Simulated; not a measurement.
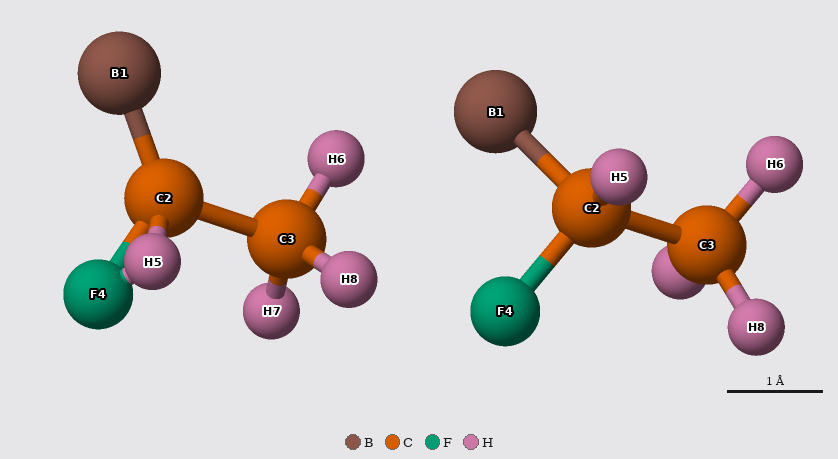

Two geometries of C2H4BF, drawn at one scale. One is the start of a relaxation, the other its converged end. The picture is a ball-and-stick view, seen at a tilt.

Level of theory: RKS PBE-D4/def2-SVP. (force threshold 0.03 eV/Å; at most 250 steps)

### Which one is relaxed?

The right one is the relaxed one. The largest move after the best rigid fit is that of H5, 1.12 Å. By element the largest moves are H 1.12 Å, B 0.73 Å, F 0.31 Å, C 0.29 Å. Among the contacts that change: F4–H5 0.706 → 2.065 Å, B1–C2 1.398 → 1.593 Å, C2–F4 1.357 → 1.423 Å, C2–H5 1.060 → 1.117 Å. Bonds break: F4–H5 (0.71 → 2.06 Å). Bond angles that change, for instance: F4–C2–H5 31.0° → 108.2°, B1–C2–F4 122.8° → 96.8°, B1–C2–H5 125.0° → 112.6°. Over 16 geometry steps the energy falls by 10.260 eV. The largest force component goes from 33 to 0.027 eV/Å. Cost: 20 s on 2 threads of Arm Neoverse V1 (shared host).
